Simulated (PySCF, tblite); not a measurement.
# VO₂ radical: changes of charge

What do calculations give for the changes of charge of VO₂ radical (`[O]=[V]=[O]`)?

Programs: tblite 0.8.0 and PySCF 2.14.0, with routines of our own; each step states its level. All values are computed. Atoms count from 0.

### 1 The system as given

3 atoms, charge 0, multiplicity 2; geometry from: start built from the parent or by distance geometry.

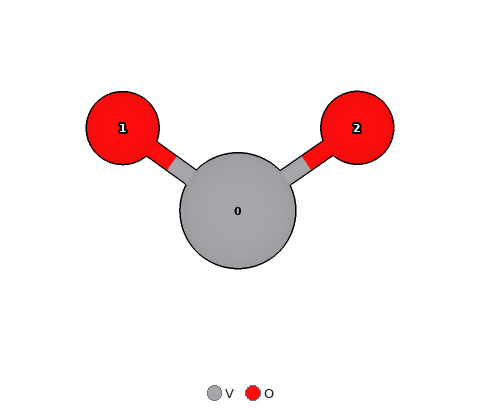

The starting geometry (vanadium grey, oxygen red); sticks join atoms by distance alone.

### 2 Relaxing the molecule with GFN2-xTB

Job settings and geometry (Å):

```
{"job": {"kind": "relax", "xc": "GFN2-xTB", "basis": "xTB"}, "charge": 0, "multiplicity": 2}
V      0.020700    -0.011900    -0.589400
O      1.236100    -0.010000     0.278700
O     -1.233800     0.016800     0.285500
```

The run is started by

```console
$ OMP_NUM_THREADS=1 python redox_run.py task.json out
```

One launch serves the whole session: the jobs run in the order shown.

Log:

```text
step      E/eV     max force
  0    -271.45982    1.566
  1    -271.47947    0.691
  2    -271.48392    0.117
  3    -271.48413    0.061
  4    -271.48431    0.069
  5    -271.48449    0.039
  6    -271.48451    0.010
  7    -271.48451    0.001
```

The steps of the relaxation:

```
step  energy from step 0 (eV)  largest force (eV/Å)
   0                   0.0000                1.5660
   1                  -0.0197                0.6913
   2                  -0.0241                0.1168
   3                  -0.0243                0.0606
   4                  -0.0245                0.0689
   5                  -0.0247                0.0394
   6                  -0.0247                0.0100
   7                  -0.0247                0.0010
```

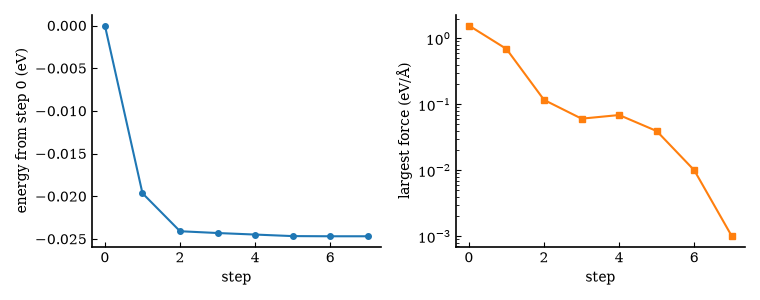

Energy and force, step by step.

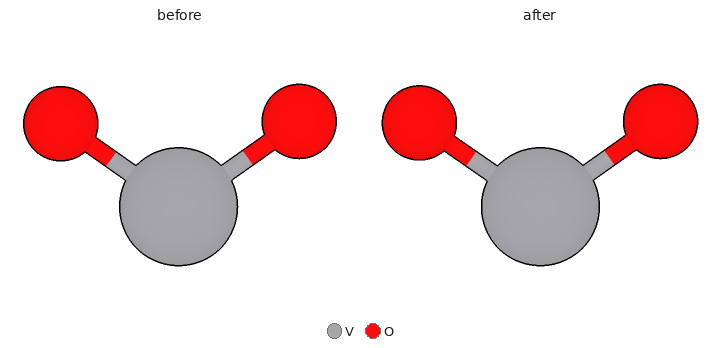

Before and after, at one scale.

Close pairs (by a distance rule), those that changed most:

```
 bond  before (Å)  after (Å)  change (Å)
V0–O1       1.494      1.526      +0.032
V0–O2       1.530      1.526      -0.004
```

The next job starts from the end point, and lists it.

### 3 Harmonic vibrations with GFN2-xTB

Job settings and geometry (Å):

```
{"job": {"kind": "ir", "xc": "GFN2-xTB", "basis": "xTB"}, "charge": 0, "multiplicity": 2}
V      0.008050    -0.011782    -0.592309
O      1.256521    -0.010144     0.284667
O     -1.241610     0.016851     0.282526
```

Log:

```text
mode    cm-1     km/mol
  1     351.9     38.99
  2     941.2      8.21
  3    1006.5     21.76
ZPE 13.755  H(298)-E 24.829  G(298)-E -53.614 kJ/mol  S 263.10 J/(mol K)
```

Which atoms move in the most intense modes:

```
cm⁻¹  km/mol                      atoms
 352    39.0  O1 39 %, O2 39 %, V0 23 %
 941     8.2  O2 42 %, O1 42 %, V0 16 %
1006    21.8  O1 35 %, O2 35 %, V0 30 %
```

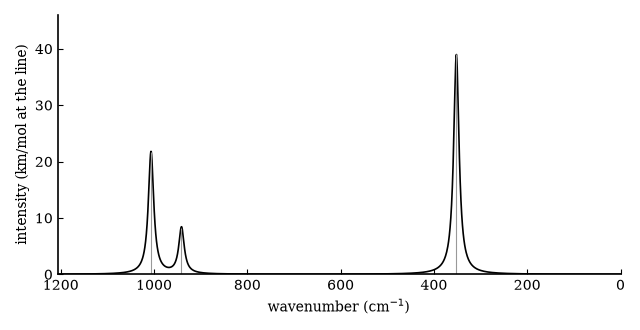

The infrared spectrum from these modes, unscaled. Lines are broadened to a width of 14 cm⁻¹ (Lorentzian).

### 4 Optimising the geometry at BP86-D3(BJ)/def2-SVP

Job settings and geometry (Å):

```
{"job": {"xc": "BP86", "basis": "def2-SVP", "d3": "d3bj", "grid": 1, "kind": "geom"}, "charge": 0, "multiplicity": 2}
V      0.008050    -0.011782    -0.592309
O      1.256521    -0.010144     0.284667
O     -1.241610     0.016851     0.282526
```

Log:

```text
step   0  E = -1094.38264826  max force = 0.113627
step   1  E = -1094.39049652  max force = 0.056715
step   2  E = -1094.39396529  max force = 0.010584
step   3  E = -1094.39408382  max force = 0.001101
step   4  E = -1094.39408427  max force = 0.000028
optimisation converged
```

Wall time 20 s (1 thread of Arm Neoverse V1, shared host).

Relaxation path:

```
step  energy from step 0 (eV)  largest force component (eV/Å)
   0                   0.0000                          5.8429
   1                  -0.2136                          2.9164
   2                  -0.3080                          0.5443
   3                  -0.3112                          0.0566
   4                  -0.3112                          0.0014
```

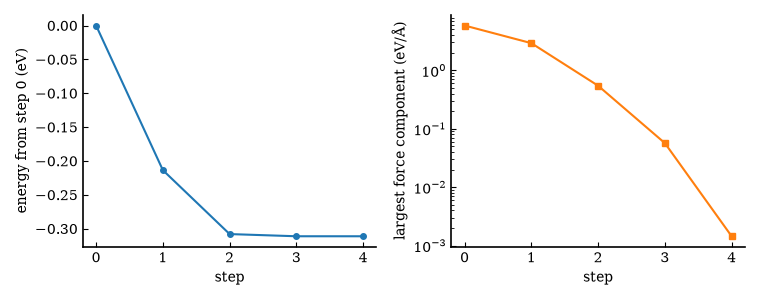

Energy and largest force along the relaxation.

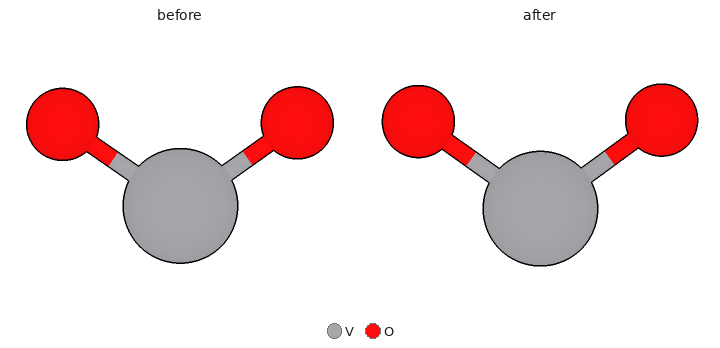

The geometry before (left) and after (right).

Distances of close pairs at the start and the end, largest changes first:

```
 bond  before (Å)  after (Å)  change (Å)
V0–O1       1.526      1.597      +0.072
V0–O2       1.526      1.597      +0.072
```

The end geometry stands in the next job.

```
                         at the end point                 value
  point group (found at 0.08 Å tolerance)                   C2v
rotational constants (GHz, main isotopes)  29.388, 9.423, 7.135
                        dipole moment (D)                  4.76
                                     ⟨S²⟩                 0.760
```

### 5 Single point (VO2 radical): B3LYP-D3(BJ)/ma-def2-SVP

Geometry: BP86-D3(BJ)/def2-SVP.

Job settings and geometry (Å):

```
{"job": {"kind": "sp", "xc": "B3LYP", "basis": "ma-def2-SVP", "d3": "d3bj", "grid": 2}, "charge": 0, "multiplicity": 2}
V      0.009715    -0.011268    -0.631862
O      1.303621    -0.008865     0.304929
O     -1.285908     0.019810     0.302007
```

Log:

```text
coarse grid: 17920 points
cycle   1  E = -1093.8526167400  dE =  2.094e-01  |g| = 1.008e+00  |ddm| = 2.133e+00
cycle   2  E = -1078.4772963089  dE =  1.538e+01  |g| = 5.574e+00  |ddm| = 3.474e+00
cycle   3  E = -1094.1659030610  dE = -1.569e+01  |g| = 4.539e-01  |ddm| = 3.428e+00
cycle   4  E = -1094.2261376801  dE = -6.023e-02  |g| = 2.355e-01  |ddm| = 8.786e-01
cycle   5  E = -1094.2452953558  dE = -1.916e-02  |g| = 1.115e-01  |ddm| = 2.741e-01
cycle   6  E = -1094.2488139955  dE = -3.519e-03  |g| = 5.457e-02  |ddm| = 4.364e-02
cycle   7  E = -1094.2499245550  dE = -1.111e-03  |g| = 3.535e-03  |ddm| = 3.054e-02
cycle   8  E = -1094.2499425597  dE = -1.800e-05  |g| = 1.314e-03  |ddm| = 6.972e-03
cycle   9  E = -1094.2499501363  dE = -7.577e-06  |g| = 2.206e-03  |ddm| = 6.140e-03
final grid: 35712 points
cycle  10  E = -1094.2500067433  dE =  2.528e-05  |g| = 8.537e-03  |ddm| = 7.125e-03
cycle  11  E = -1094.2495451741  dE =  4.616e-04  |g| = 3.502e-02  |ddm| = 2.739e-02
cycle  12  E = -1094.2500318804  dE = -4.867e-04  |g| = 3.834e-03  |ddm| = 2.227e-02
cycle  13  E = -1094.2500373440  dE = -5.464e-06  |g| = 3.367e-04  |ddm| = 2.172e-03
cycle  14  E = -1094.2500381732  dE = -8.293e-07  |g| = 2.349e-04  |ddm| = 2.550e-03
cycle  15  E = -1094.2500382632  dE = -9.001e-08  |g| = 5.017e-05  |ddm| = 8.945e-04
cycle  16  E = -1094.2500382659  dE = -2.622e-09  |g| = 1.687e-05  |ddm| = 1.528e-04
converged SCF energy = -1094.2500382659
```

It took 18 s on 1 thread of Arm Neoverse V1, shared host.

### 6 Single point (VO2+): B3LYP-D3(BJ)/ma-def2-SVP

Geometry: BP86-D3(BJ)/def2-SVP, that of another charge or spin state.

Job settings and geometry (Å):

```
{"job": {"kind": "sp", "xc": "B3LYP", "basis": "ma-def2-SVP", "d3": "d3bj", "grid": 2}, "charge": 1, "multiplicity": 1}
V      0.009715    -0.011268    -0.631862
O      1.303621    -0.008865     0.304929
O     -1.285908     0.019810     0.302007
```

Log:

```text
coarse grid: 17920 points
cycle   1  E = -1093.2094347100  dE =  8.526e-01  |g| = 1.793e+00  |ddm| = 3.017e+00
cycle   2  E = -1072.2971964348  dE =  2.091e+01  |g| = 7.898e+00  |ddm| = 5.938e+00
cycle   3  E = -1093.8209334603  dE = -2.152e+01  |g| = 7.868e-01  |ddm| = 5.442e+00
cycle   4  E = -1093.7408721600  dE =  8.006e-02  |g| = 1.071e+00  |ddm| = 3.005e-01
cycle   5  E = -1093.7124227237  dE =  2.845e-02  |g| = 1.159e+00  |ddm| = 3.909e-02
cycle   6  E = -1093.9090004664  dE = -1.966e-01  |g| = 2.055e-01  |ddm| = 3.786e-01
cycle   7  E = -1093.9153911622  dE = -6.391e-03  |g| = 5.376e-02  |ddm| = 6.713e-02
cycle   8  E = -1093.9157342745  dE = -3.431e-04  |g| = 2.697e-02  |ddm| = 2.396e-02
cycle   9  E = -1093.9158700613  dE = -1.358e-04  |g| = 4.043e-03  |ddm| = 1.385e-02
cycle  10  E = -1093.9158729137  dE = -2.852e-06  |g| = 5.582e-04  |ddm| = 1.978e-03
final grid: 35712 points
cycle  11  E = -1093.9159478777  dE =  2.497e-06  |g| = 3.957e-03  |ddm| = 1.984e-03
cycle  12  E = -1093.9158152830  dE =  1.326e-04  |g| = 2.863e-02  |ddm| = 1.386e-02
cycle  13  E = -1093.9159504735  dE = -1.352e-04  |g| = 5.074e-05  |ddm| = 1.213e-02
cycle  14  E = -1093.9159504742  dE = -7.722e-10  |g| = 3.605e-05  |ddm| = 7.587e-05
converged SCF energy = -1093.9159504742
```

It took 0.99 s on 1 thread of Arm Neoverse V1, shared host.

### 7 Optimising the geometry with GFN2-xTB

This step treats VO₂+.

Job settings and geometry (Å):

```
{"job": {"kind": "relax", "xc": "GFN2-xTB", "basis": "xTB"}, "charge": 1, "multiplicity": 1}
V      0.026000    -0.017400    -0.637100
O      1.292900    -0.000200     0.281900
O     -1.268500     0.012200     0.305200
```

Log:

```text
step      E/eV     max force
  0    -254.67200    2.505
  1    -254.79572    0.643
  2    -254.80217    0.322
  3    -254.80380    0.207
  4    -254.80680    0.105
  5    -254.80700    0.033
  6    -254.80701    0.002
```

Step by step:

```
step  energy from step 0 (eV)  largest force (eV/Å)
   0                   0.0000                2.5049
   1                  -0.1237                0.6433
   2                  -0.1302                0.3224
   3                  -0.1318                0.2071
   4                  -0.1348                0.1055
   5                  -0.1350                0.0333
   6                  -0.1350                0.0022
```

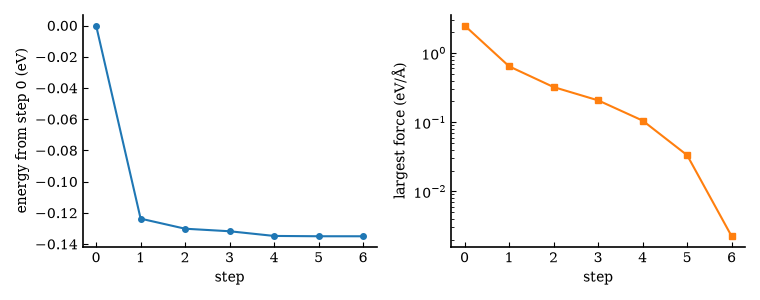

Energy and force, step by step.

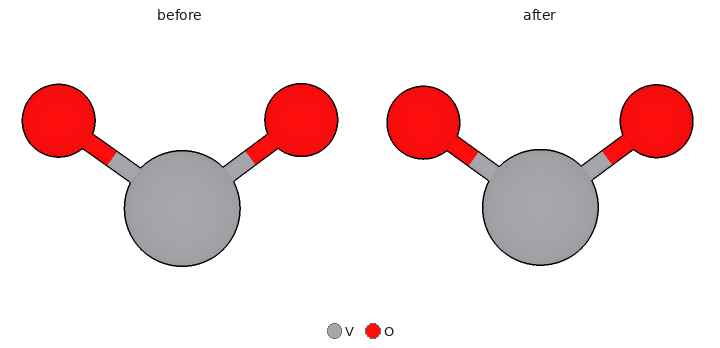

The geometry before (left) and after (right).

Close pairs (by a distance rule), those that changed most:

```
 bond  before (Å)  after (Å)  change (Å)
V0–O2       1.601      1.526      -0.075
V0–O1       1.565      1.526      -0.039
```

The next job starts from the end point, and lists it.

### 8 Harmonic vibrations with GFN2-xTB

Job settings and geometry (Å):

```
{"job": {"kind": "ir", "xc": "GFN2-xTB", "basis": "xTB"}, "charge": 1, "multiplicity": 1}
V      0.013353    -0.016846    -0.617916
O      1.249762    -0.000134     0.277054
O     -1.212725     0.011581     0.290829
```

Log:

```text
mode    cm-1     km/mol
  1     378.0     32.18
  2     941.7      1.73
  3     995.0      0.03
ZPE 13.844  H(298)-E 24.850  G(298)-E -51.770 kJ/mol  S 256.98 J/(mol K)
```

The strongest bands and the atoms that carry them (share of the mass-weighted mode):

```
cm⁻¹  km/mol                      atoms
 378    32.2  O2 39 %, O1 39 %, V0 22 %
 942     1.7  O1 42 %, O2 42 %, V0 16 %
```

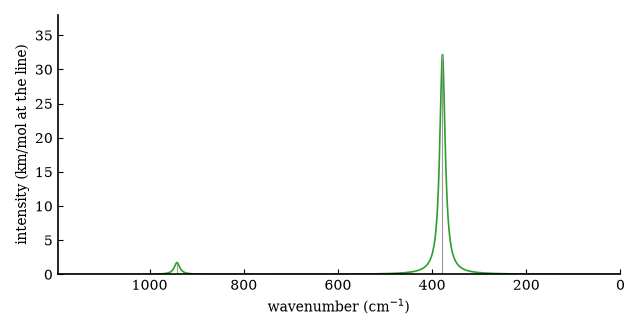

The infrared spectrum from these modes, unscaled. Lines are broadened to a width of 14 cm⁻¹ (Lorentzian).

(Continued in part 2 of 2.)
